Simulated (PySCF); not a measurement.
## Property calculation, with input and output: C₂H₆N₂Si (part 1 of 2)

C₂H₆N₂Si, computed with HF/def2-TZVP, RHF (PySCF 2.14.0).

The geometry comes from this level: GFN2-xTB.

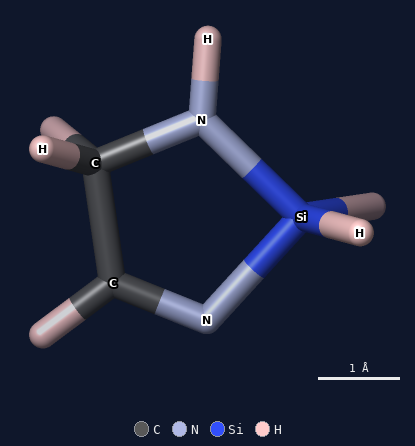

The input geometry (stick view, seen on its broad side).

**Key numbers**

| quantity | value |
| --- | --- |
| outcome | converged |
| total energy | −477.165224 hartree |
| basis functions | 197 |
| HOMO | −10.18 eV |
| LUMO | 3.30 eV |
| dipole moment | 2.80 D |
| hardware | 1 thread of Arm Neoverse V1, 24 GiB of memory available, shared host |
| wall time | 18 s |
| peak memory | 1.5 GiB |

**Input (input.py)**
```python
import numpy
from pyscf import gto, scf, lo

mol = gto.M(
    atom='input.xyz',
    basis='def2-tzvp',
    verbose=4,
    max_memory=1860,
    charge=0,
    spin=0,
)

mf = mol.RHF()
mf.conv_tol = 1e-05
mf.kernel()

energy = mf.e_tot
print('E(%s) = %.9f' % ('HF', energy))
mf.analyze()
quad = mf.quad_moment()
occ = mf.mo_coeff[:, mf.mo_occ > 0]
iaos = lo.vec_lowdin(lo.iao.iao(mol, occ), mf.get_ovlp())
c = iaos.T @ mf.get_ovlp() @ occ
pop_iao, q_iao = scf.hf.mulliken_pop(lo.iao.reference_mol(mol), (c * mf.mo_occ[mf.mo_occ > 0]) @ c.T, numpy.eye(c.shape[0]), verbose=0)
print('IAO charges', numpy.round(q_iao, 4))
```

**File input.xyz**
```
11

C      0.375680     1.289250     0.131490
N      0.918520     0.636210     1.056900
Si     0.477200    -1.058660     0.949450
N     -0.477740    -0.790420    -0.458310
C     -0.508310     0.589060    -0.860120
H      0.534560     2.358070     0.032070
H      1.653970    -1.886420     0.699900
H     -0.283090    -1.468040     2.128010
H     -1.051870    -1.426660    -0.978510
H     -1.519130     1.019820    -0.823210
H     -0.119790     0.737780    -1.877690
```

Command:
```bash
OMP_NUM_THREADS=1 python input.py
```

**What the program printed**
```
PySCF version 2.14.0

[INPUT] num. atoms = 11
[INPUT] num. electrons = 46
[INPUT] charge = 0
[INPUT] spin (= nelec alpha-beta = 2S) = 0
[INPUT] symmetry False subgroup None
[INPUT] Mole.unit = angstrom
[INPUT] Symbol           X                Y                Z      unit          X                Y                Z       unit  Magmom
[INPUT]  1 C      0.375680000000   1.289250000000   0.131490000000 AA    0.709932310477   2.436329406096   0.248480088119 Bohr   0.0
[INPUT]  2 N      0.918520000000   0.636210000000   1.056900000000 AA    1.735751239936   1.202262657710   1.997251541053 Bohr   0.0
[INPUT]  3 Si     0.477200000000  -1.058660000000   0.949450000000 AA    0.901777306642  -2.000577459032   1.794200468968 Bohr   0.0
[INPUT]  4 N     -0.477740000000  -0.790420000000  -0.458310000000 AA   -0.902797758750  -1.493677323379  -0.866080380149 Bohr   0.0
[INPUT]  5 C     -0.508310000000   0.589060000000  -0.860120000000 AA   -0.960566686378   1.113162070936  -1.625391234261 Bohr   0.0
[INPUT]  6 H      0.534560000000   2.358070000000   0.032070000000 AA    1.010171997147   4.456106482553   0.060603516815 Bohr   0.0
[INPUT]  7 H      1.653970000000  -1.886420000000   0.699900000000 AA    3.125550318247  -3.564817155902   1.322619314583 Bohr   0.0
[INPUT]  8 H     -0.283090000000  -1.468040000000   2.128010000000 AA   -0.534962568603  -2.774193539906   4.021356090336 Bohr   0.0
[INPUT]  9 H     -1.051870000000  -1.426660000000  -0.978510000000 AA   -1.987746218646  -2.695996672872  -1.849115910148 Bohr   0.0
[INPUT] 10 H     -1.519130000000   1.019820000000  -0.823210000000 AA   -2.870739647611   1.927180496354  -1.555641443003 Bohr   0.0
[INPUT] 11 H     -0.119790000000   0.737780000000  -1.877690000000 AA   -0.226370292462   1.394202140182  -3.548319846835 Bohr   0.0

nuclear repulsion = 229.828971376416
number of shells = 81
number of NR pGTOs = 295
number of NR cGTOs = 197
basis = def2-tzvp
ecp = {}

******** <class 'pyscf.scf.hf.RHF'> ********
method = RHF
initial guess = minao
damping factor = 0
level_shift factor = 0
DIIS = <class 'pyscf.scf.diis.CDIIS'>
diis_start_cycle = 1
diis_space = 8
diis_damp = 0
SCF conv_tol = 1e-05
SCF conv_tol_grad = None
SCF max_cycles = 50
direct_scf = True
direct_scf_tol = 1e-13
Set gradient conv threshold to 0.00316228
Initial guess from minao.
init E= -478.166157312049
  HOMO = -0.240534330520227  LUMO = 0.027331821114764  gap/eV = 7.28901
cycle= 1 E= -477.077312825482  delta_E= 1.09  |g|= 0.525  |ddm|=  2.5
  HOMO = -0.348612897311978  LUMO = 0.116825935166142  gap/eV = 12.66524
cycle= 2 E= -477.143247201591  delta_E= -0.0659  |g|= 0.304  |ddm|= 0.518
  HOMO = -0.376584436174877  LUMO = 0.116273603502006  gap/eV = 13.41135
cycle= 3 E= -477.162838614949  delta_E= -0.0196  |g|= 0.0779  |ddm|= 0.253
  HOMO = -0.373993706426758  LUMO = 0.122172572780736  gap/eV = 13.50137
cycle= 4 E= -477.165048636444  delta_E= -0.00221  |g|= 0.0181  |ddm|= 0.101
  HOMO = -0.373121209184954  LUMO = 0.121693020641391  gap/eV = 13.46458
cycle= 5 E= -477.165187294334  delta_E= -0.000139  |g|= 0.00683  |ddm|= 0.0356
  HOMO = -0.374313641427377  LUMO = 0.121200337393805  gap/eV = 13.48362
cycle= 6 E= -477.165216400232  delta_E= -2.91e-05  |g|= 0.0033  |ddm|= 0.0149
  HOMO = -0.373868390940344  LUMO = 0.121198864299839  gap/eV = 13.47147
cycle= 7 E= -477.165223705224  delta_E= -7.3e-06  |g|= 0.00118  |ddm|= 0.00805
  HOMO = -0.374026681268657  LUMO = 0.121145468798288  gap/eV = 13.47432
```

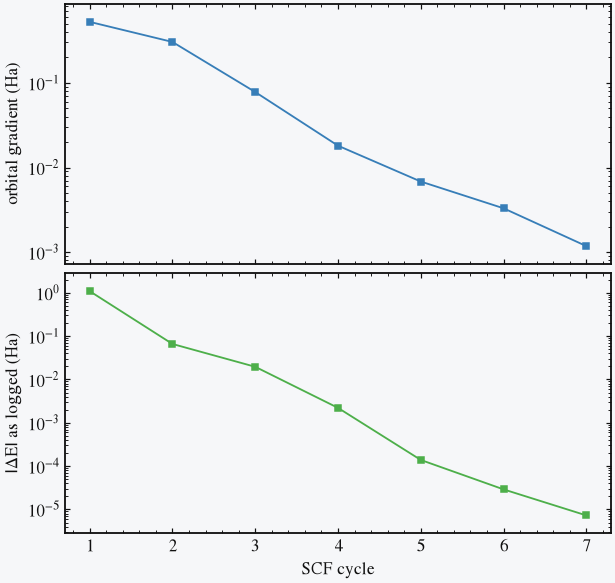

Convergence of the self-consistent field: orbital gradient and size of the energy change against the SCF cycle. The residual falls at every step.

```
Extra cycle  E= -477.165224389856  delta_E= -6.85e-07  |g|= 0.000572  |ddm|= 0.00139
converged SCF energy = -477.165224389856
E(HF) = -477.165224390
**** SCF Summaries ****
Total Energy =                        -477.165224389856007
Nuclear Repulsion Energy =             229.828971376415581
One-electron Energy =                -1112.655988736074505
Two-electron Energy =                  405.661792969803003
Two-electron Coulomb Energy =          451.953072279755645
DFT Exchange-Correlation Energy =      -46.291279309952643
HOMO-LUMO gap [eV] =                    13.474320521825019
**** MO energy ****
MO #1   energy= -68.775066770618   occ= 2
MO #2   energy= -15.529828898958   occ= 2
MO #3   energy= -15.5252347999215  occ= 2
MO #4   energy= -11.281500519442   occ= 2
MO #5   energy= -11.2648783908783  occ= 2
MO #6   energy= -6.12262091030821  occ= 2
MO #7   energy= -4.22988962832888  occ= 2
MO #8   energy= -4.22920275847096  occ= 2
MO #9   energy= -4.2287987932097   occ= 2
MO #10  energy= -1.23972651569102  occ= 2
MO #11  energy= -1.14389764746176  occ= 2
MO #12  energy= -0.946191517926756 occ= 2
MO #13  energy= -0.779358925755332 occ= 2
MO #14  energy= -0.722189289811745 occ= 2
MO #15  energy= -0.675483687096431 occ= 2
MO #16  energy= -0.627316626213606 occ= 2
MO #17  energy= -0.572989794754081 occ= 2
MO #18  energy= -0.551954080153778 occ= 2
MO #19  energy= -0.52016430680331  occ= 2
MO #20  energy= -0.506421367842799 occ= 2
MO #21  energy= -0.430529846673465 occ= 2
MO #22  energy= -0.391510915946594 occ= 2
MO #23  energy= -0.374026681268657 occ= 2
MO #24  energy= 0.121145468798288  occ= 0
MO #25  energy= 0.133981677593861  occ= 0
MO #26  energy= 0.144294174477447  occ= 0
MO #27  energy= 0.158465008589128  occ= 0
MO #28  energy= 0.177232083163346  occ= 0
MO #29  energy= 0.19708219872186   occ= 0
MO #30  energy= 0.203367666350142  occ= 0
MO #31  energy= 0.21130896460462   occ= 0
MO #32  energy= 0.24422946873273   occ= 0
MO #33  energy= 0.257904203195004  occ= 0
MO #34  energy= 0.288047677959553  occ= 0
MO #35  energy= 0.298722605095047  occ= 0
MO #36  energy= 0.323546106961444  occ= 0
MO #37  energy= 0.339370009191103  occ= 0
MO #38  energy= 0.377113199996532  occ= 0
MO #39  energy= 0.383896771064606  occ= 0
MO #40  energy= 0.389329019657469  occ= 0
MO #41  energy= 0.418982374905574  occ= 0
MO #42  energy= 0.426072921287369  occ= 0
MO #43  energy= 0.444588201040791  occ= 0
MO #44  energy= 0.455829963866432  occ= 0
MO #45  energy= 0.510290443625022  occ= 0
MO #46  energy= 0.515139673199873  occ= 0
MO #47  energy= 0.524777997657023  occ= 0
MO #48  energy= 0.545197222092576  occ= 0
MO #49  energy= 0.567351448872157  occ= 0
MO #50  energy= 0.575008531885392  occ= 0
MO #51  energy= 0.601242307443993  occ= 0
MO #52  energy= 0.611644021403522  occ= 0
MO #53  energy= 0.647872195036298  occ= 0
MO #54  energy= 0.653337802104431  occ= 0
MO #55  energy= 0.671434706101798  occ= 0
MO #56  energy= 0.682951481786033  occ= 0
MO #57  energy= 0.717964818367636  occ= 0
MO #58  energy= 0.727759973003764  occ= 0
MO #59  energy= 0.768853264039287  occ= 0
MO #60  energy= 0.777566981804265  occ= 0
MO #61  energy= 0.786702962178071  occ= 0
MO #62  energy= 0.803467312668287  occ= 0
MO #63  energy= 0.82394686159007   occ= 0
MO #64  energy= 0.858281828947639  occ= 0
MO #65  energy= 0.90160210035411   occ= 0
MO #66  energy= 0.908546742733608  occ= 0
MO #67  energy= 0.944237702237618  occ= 0
MO #68  energy= 0.94726460995895   occ= 0
MO #69  energy= 1.07419672622012   occ= 0
MO #70  energy= 1.12514903451576   occ= 0
MO #71  energy= 1.17380613296151   occ= 0
MO #72  energy= 1.17789252743168   occ= 0
MO #73  energy= 1.21777598418104   occ= 0
MO #74  energy= 1.22322686316625   occ= 0
MO #75  energy= 1.23400387702531   occ= 0
MO #76  energy= 1.26547061805833   occ= 0
MO #77  energy= 1.2750995237426    occ= 0
MO #78  energy= 1.29759037267457   occ= 0
MO #79  energy= 1.30611372528695   occ= 0
MO #80  energy= 1.32664794471352   occ= 0
MO #81  energy= 1.3820044742977    occ= 0
MO #82  energy= 1.39344001275184   occ= 0
MO #83  energy= 1.40807780544095   occ= 0
MO #84  energy= 1.4300336854393    occ= 0
MO #85  energy= 1.48901324322308   occ= 0
MO #86  energy= 1.56061447440962   occ= 0
MO #87  energy= 1.57563452900575   occ= 0
MO #88  energy= 1.60552854205493   occ= 0
MO #89  energy= 1.63065174335032   occ= 0
MO #90  energy= 1.63589109819897   occ= 0
MO #91  energy= 1.67244743379586   occ= 0
MO #92  energy= 1.70444078409416   occ= 0
MO #93  energy= 1.74594117735582   occ= 0
MO #94  energy= 1.75703014703848   occ= 0
MO #95  energy= 1.77639963576652   occ= 0
MO #96  energy= 1.80334393749621   occ= 0
MO #97  energy= 1.82529417419482   occ= 0
MO #98  energy= 1.82985993547836   occ= 0
MO #99  energy= 1.86885283266611   occ= 0
MO #100 energy= 1.87882263192163   occ= 0
MO #101 energy= 1.91040318394473   occ= 0
MO #102 energy= 1.95493237093882   occ= 0
MO #103 energy= 1.98828699453898   occ= 0
MO #104 energy= 1.9927119854417    occ= 0
MO #105 energy= 2.06576556886039   occ= 0
MO #106 energy= 2.08051439729856   occ= 0
MO #107 energy= 2.1277030297054    occ= 0
MO #108 energy= 2.17168356286575   occ= 0
MO #109 energy= 2.2374097636283    occ= 0
MO #110 energy= 2.24261951524062   occ= 0
MO #111 energy= 2.26864105632741   occ= 0
MO #112 energy= 2.30536844482577   occ= 0
MO #113 energy= 2.33298532840043   occ= 0
MO #114 energy= 2.34285810581556   occ= 0
MO #115 energy= 2.39198612406486   occ= 0
MO #116 energy= 2.41242635783941   occ= 0
MO #117 energy= 2.43203799174577   occ= 0
MO #118 energy= 2.5290225949572    occ= 0
MO #119 energy= 2.54982193542631   occ= 0
MO #120 energy= 2.60506528471311   occ= 0
MO #121 energy= 2.62388425643084   occ= 0
MO #122 energy= 2.63262043807919   occ= 0
MO #123 energy= 2.70270787440191   occ= 0
MO #124 energy= 2.74857870447441   occ= 0
MO #125 energy= 2.75659802622362   occ= 0
MO #126 energy= 2.79788965646138   occ= 0
MO #127 energy= 2.82676360365534   occ= 0
MO #128 energy= 2.91370893382571   occ= 0
MO #129 energy= 2.92747236339371   occ= 0
MO #130 energy= 2.9362860983857    occ= 0
MO #131 energy= 2.98290404097019   occ= 0
MO #132 energy= 2.98761831821846   occ= 0
MO #133 energy= 3.0235142664316    occ= 0
MO #134 energy= 3.05934788460379   occ= 0
MO #135 energy= 3.1259890785595    occ= 0
MO #136 energy= 3.16579321269181   occ= 0
MO #137 energy= 3.18837543719997   occ= 0
MO #138 energy= 3.23182396752005   occ= 0
MO #139 energy= 3.27760203507384   occ= 0
MO #140 energy= 3.29811635530029   occ= 0
MO #141 energy= 3.3793642744393    occ= 0
MO #142 energy= 3.39798956235911   occ= 0
MO #143 energy= 3.46492662482701   occ= 0
MO #144 energy= 3.48834979644419   occ= 0
MO #145 energy= 3.4945098124983    occ= 0
MO #146 energy= 3.55538783617041   occ= 0
MO #147 energy= 3.56453573553151   occ= 0
MO #148 energy= 3.61822619736504   occ= 0
MO #149 energy= 3.6307258612665    occ= 0
MO #150 energy= 3.68596971465358   occ= 0
MO #151 energy= 3.73486368013315   occ= 0
```
